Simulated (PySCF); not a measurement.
## Single-point calculation of TlCl₂ (charge −1)

- system: TlCl₂, charge −1
- method: RKS B3LYP, Tl def2-SVP with ECP60, Cl def2-SVP; non-relativistic Hamiltonian with a scalar-relativistic core potential; density fitting (PySCF 2.14.0)

It belongs to a series of runs on one base structure; here: singlet excitations, Tamm-Dancoff B3LYP.

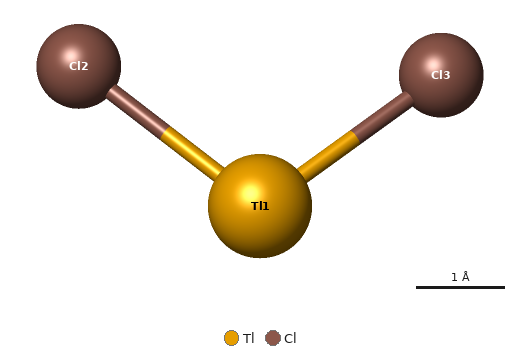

Figure 1. The structure as given in the input (ball-and-stick view, seen at a tilt; atoms are numbered from 1 in the order of the input). Sticks mark near contacts.

**Results in brief**

- outcome: converged
- total energy: −1092.899438 hartree
- HOMO: −1.49 eV
- LUMO: 2.87 eV
- hardware: 2 threads of Arm Neoverse V1, 24 GiB of memory available, shared host
- wall time: 4.8 s (CPU time 9.7 s)
- peak memory: 1.2 GiB

**Input file**
```python
mol = gto.M(atom='''
Tl    -0.98928    -0.00000    -0.00000
Cl     0.70199     0.00000     2.07853
Cl     0.70199    -0.00000    -2.07853''',
    basis={'Tl': 'def2-SVP', 'Cl': 'def2-SVP'},
    ecp={'Tl': 'def2-SVP'},
    charge=-1, spin=0)
mf = dft.RKS(mol, xc='B3LYP')
mf.grids.atom_grid = (50, 194)  # f atoms: at least (60, 302), unpruned
mf = mf.density_fit()  # Tl def2-universal-JKFIT, Cl def2-universal-JKFIT
mf.conv_tol = 1e-08; mf.max_cycle = 55
mf.kernel(dm0)
```

The script is an equivalent of the set-up of the self-consistent field. The run itself was carried out by a driver, which started from the orbitals of the step before it where there was one and computed the further properties.

Command:
```bash
OMP_NUM_THREADS=2 python <driver script>
```

**The program's output**
```
init E= -1092.89819343954
  HOMO = -0.0569714173121244  LUMO = 0.107497132311367  gap/eV = 4.47542
cycle= 1 E= -1092.89901817001  delta_E= -0.000825  |g|= 0.0369  |ddm|= 0.154
  HOMO = -0.0513299067809876  LUMO = 0.104211690490049  gap/eV = 4.23250
cycle= 2 E= -1092.89871383037  delta_E= 0.000304  |g|= 0.0471  |ddm|= 0.111
  HOMO = -0.0547659686416259  LUMO = 0.105713173690374  gap/eV = 4.36686
cycle= 3 E= -1092.89943533347  delta_E= -0.000722  |g|= 0.0031  |ddm|= 0.0669
  HOMO = -0.0549108712371355  LUMO = 0.10547417302311  gap/eV = 4.36430
cycle= 4 E= -1092.89943803185  delta_E= -2.7e-06  |g|= 0.000395  |ddm|= 0.00617
  HOMO = -0.0548570729618304  LUMO = 0.105532609779029  gap/eV = 4.36443
cycle= 5 E= -1092.89943807671  delta_E= -4.49e-08  |g|= 9.01e-05  |ddm|= 0.00109
  HOMO = -0.0548614650060877  LUMO = 0.105529248229787  gap/eV = 4.36445
cycle= 6 E= -1092.89943807957  delta_E= -2.86e-09  |g|= 1.98e-05  |ddm|= 0.000161
  HOMO = -0.0548601791701253  LUMO = 0.105526970821199  gap/eV = 4.36436
Extra cycle  E= -1092.89943807957  delta_E= -1.82e-12  |g|= 2.14e-05  |ddm|= 6.24e-05
converged SCF energy = -1092.89943807957
```

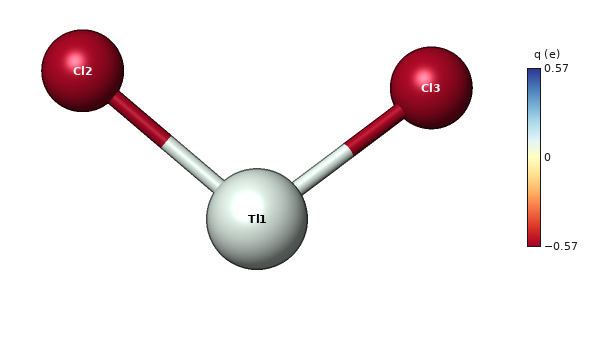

Figure 2. Mulliken charges, as the colour of each atom (ball-and-stick view, seen at a tilt; atoms are numbered from 1 in the order of the input). By element: Tl +0.09 and Cl −0.55 e.
